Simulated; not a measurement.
**C5H11NO (SMILES CC(C)(C)C(N)=O): revPBE/6-31G(d) (spherical functions)**

What is the electronic atomisation energy of C5H11NO at revPBE/6-31G* (spherical functions)? 

The calculation is run with an electronic-structure code.

41 further runs of the same task are left out: 41 set aside as unsound or not needed. Runs told in other sessions of the task aren't counted.

### 1 The system as given

C5H11NO has 18 atoms, charge 0, and is taken as a singlet. SMILES: `CC(C)(C)C(N)=O`. The coordinates come from a PBE0-D4/def2-TZVP relaxation. This is one conformer, not always the lowest.

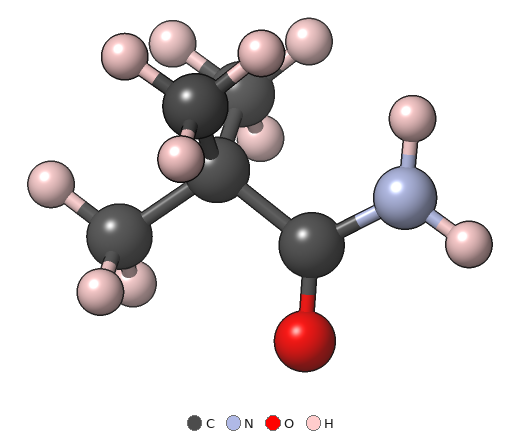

Viewed from a chosen angle; carbon dark grey, nitrogen light blue, oxygen red, hydrogen pink.

### 2 The energy at revPBE/6-31G(d) (spherical functions)

File input.yaml:

```yaml
crystal:
  periodic: [false, false, false]
  atoms:
    - {symbol: C, position_ang: [0.918060, 0.700260, 0.996660]}
    - {symbol: C, position_ang: [0.192170, -0.181260, -0.022070]}
    - {symbol: C, position_ang: [1.208200, -1.020090, -0.784020]}
    - {symbol: C, position_ang: [-0.797590, -1.102890, 0.694390]}
    - {symbol: C, position_ang: [-0.562240, 0.700160, -1.026400]}
    - {symbol: "N", position_ang: [-1.501100, 1.525570, -0.497840]}
    - {symbol: O, position_ang: [-0.347760, 0.672000, -2.220030]}
    - {symbol: H, position_ang: [1.509780, 0.074700, 1.669990]}
    - {symbol: H, position_ang: [1.596660, 1.397820, 0.500400]}
    - {symbol: H, position_ang: [0.228230, 1.282520, 1.612750]}
    - {symbol: H, position_ang: [0.718610, -1.650840, -1.526710]}
    - {symbol: H, position_ang: [1.755670, -1.658930, -0.086270]}
    - {symbol: H, position_ang: [1.921760, -0.387790, -1.313600]}
    - {symbol: H, position_ang: [-1.354060, -1.713230, -0.020580]}
    - {symbol: H, position_ang: [-0.256340, -1.776160, 1.364200]}
    - {symbol: H, position_ang: [-1.520540, -0.549250, 1.298660]}
    - {symbol: H, position_ang: [-1.692860, 1.569210, 0.484550]}
    - {symbol: H, position_ang: [-2.016650, 2.118190, -1.124070]}
basis:
  gaussian:
    orbitals: 6-31G_st_-spherical.json
total_charge: 0
output: {orbitals: {seedname: orbitals}}
hamiltonian:
  xc: {name: revPBE}
accuracy: high
```

The basis set 6-31G* is read from a file made from the Basis Set Exchange's data (not shown).

Started as:

```
$ dft run input.yaml --threads 1 --pin off --max-ram 3480MiB --events-out events.jsonl --progress --plain --runs-dir runs
```

Output:

```text
Warning: RAYON_NUM_THREADS=1 ignored (pool sized by the plan → 1); use --threads N
Functional definition: revPBE
  name "revPBE"
  parameter kappa = 1.245
  parameter beta = 0.06672455060314922
  exchange = pbe_x(kappa = kappa, mu = beta*pi^2/3)
  correlation = pbe_c(beta = beta)
3081 factors; integrals over basis functions are off by at most 3.2e-9 eV
mean field evaluation 1: about -8883.7507 eV, gradient 8.3e1 eV
mean field evaluation 2: about -8861.2480 eV, gradient 1.3e2 eV
mean field evaluation 4: about -8899.0210 eV, gradient 8.4e0 eV
mean field evaluation 8: about -8899.1491 eV, gradient 8.5e-1 eV
mean field evaluation 16: about -8899.1509 eV, gradient 3.4e-5 eV
mean field -8899.15093093 eV, -327.0377646503 hartree, gradient 6.5e-8 eV, S^2 0.000000; 0 other end points of the search recorded, 0 dependent functions left out
reference -8899.15093440 eV, -327.0377647782 hartree; 28, 28 occupied and 92, 92 virtual orbitals, 3081 factors
Total energy: -8899.15093440 eV, -327.0377647782 hartree
```

It took 20 s on 1 thread of Arm Neoverse V1, shared host; peak memory 0.45 GiB.

### 3 The C atom, same level

File molecule.yaml:

```yaml
crystal:
  periodic: [false, false, false]
  atoms:
    - {symbol: C, position_ang: [0.000000, 0.000000, 0.000000]}
basis:
  gaussian: {orbitals: 6-31G_st_-spherical.json}
magnetization: {spin_polarized: true, initial_magnetization: 2}
hamiltonian: {xc: {name: revPBE}}
accuracy: high
```

The basis set 6-31G* is read from a file made from the Basis Set Exchange's data (not shown).

Run the same way, it converges to -37.83147 Eh (log not shown).

### 4 The H atom

File input.yaml:

```yaml
crystal:
  periodic: [false, false, false]
  atoms:
    - symbol: H
      position_ang: [0.000000, 0.000000, 0.000000]
basis:
  gaussian:
    orbitals: "6-31G*"
magnetization:
  spin_polarized: true
  initial_magnetization: 1
hamiltonian:
  xc: {name: revPBE}
accuracy: high
```

Run the same way, it converges to -0.50194 Eh (log not shown).

### 5 The N atom at the same level

File molecule.yaml:

```yaml
crystal:
  periodic: [false, false, false]
  atoms:
    - {symbol: "N", position_ang: [0.000000, 0.000000, 0.000000]}
basis:
  gaussian: {orbitals: 6-31G_st_-spherical.json}
magnetization: {spin_polarized: true, initial_magnetization: 3}
accuracy: high
hamiltonian: {xc: {name: revPBE}}
total_charge: 0
```

The basis set 6-31G* is read from a file made from the Basis Set Exchange's data (not shown).

Run the same way, it converges to -54.56705 Eh (log not shown).

### 6 The O atom, same level

File molecule.yaml:

```yaml
crystal:
  periodic: [false, false, false]
  atoms:
    - {symbol: O, position_ang: [0.000000, 0.000000, 0.000000]}
basis:
  gaussian:
    orbitals: 6-31G_st_-spherical.json
hamiltonian:
  xc: {name: revPBE}
accuracy: high
magnetization:
  spin_polarized: true
  initial_magnetization: 2
```

The basis set 6-31G* is read from a file made from the Basis Set Exchange's data (not shown).

Started as:

```
$ dft run molecule.yaml --threads 1 --pin off --max-ram 3480MiB --events-out events.jsonl --progress --plain --runs-dir runs
```

Output:

```text
Warning: RAYON_NUM_THREADS=1 ignored (pool sized by the plan → 1); use --threads N
Functional definition: revPBE
  name "revPBE"
  parameter kappa = 1.245
  parameter beta = 0.06672455060314922
  exchange = pbe_x(kappa = kappa, mu = beta*pi^2/3)
  correlation = pbe_c(beta = beta)
96 factors; integrals over basis functions are off by at most 1.3e-9 eV
mean field evaluation 1: about -2041.6026 eV, gradient 6.9e0 eV
mean field evaluation 2: about -2041.6692 eV, gradient 5.6e0 eV
mean field evaluation 4: about -2041.7879 eV, gradient 4.4e-3 eV
mean field evaluation 8: about -2041.7876 eV, gradient 9.0e-5 eV
mean field evaluation 16: about -2041.7875 eV, gradient 9.9e-2 eV
mean field -2041.78756407 eV, -75.0343090062 hartree, gradient 1.7e-9 eV, S^2 2.001944; 1 other end points of the search recorded, 0 dependent functions left out
reference -2041.78756481 eV, -75.0343090335 hartree; 5, 3 occupied and 9, 11 virtual orbitals, 96 factors
Total energy: -2041.78756481 eV, -75.0343090335 hartree
```

Run time: 0.44 s. Hardware: 1 thread of Arm Neoverse V1, shared host.

### 7 Results

At revPBE/6-31G* (spherical functions):

| quantity | value |
| --- | --- |
| molecule: total energy | -327.03776 Eh |
| molecule: HOMO energy | -5.02 eV |
| molecule: LUMO energy | 0.32 eV |
| molecule: HOMO–LUMO gap | 5.34 eV |
| C atom: total energy | -37.83147 Eh |
| C atom: ⟨S²⟩ | 2.002 |
| H atom: total energy | -0.50194 Eh |
| H atom: ⟨S²⟩ | 0.750 |
| N atom: total energy | -54.56705 Eh |
| N atom: ⟨S²⟩ | 3.751 |
| O atom: total energy | -75.03431 Eh |
| O atom: ⟨S²⟩ | 2.002 |
| electronic atomisation energy | 75.043 eV |

Taking the molecule apart into free atoms costs 75.04 eV (1731 kcal/mol), before zero-point energy and without spin-orbit coupling.
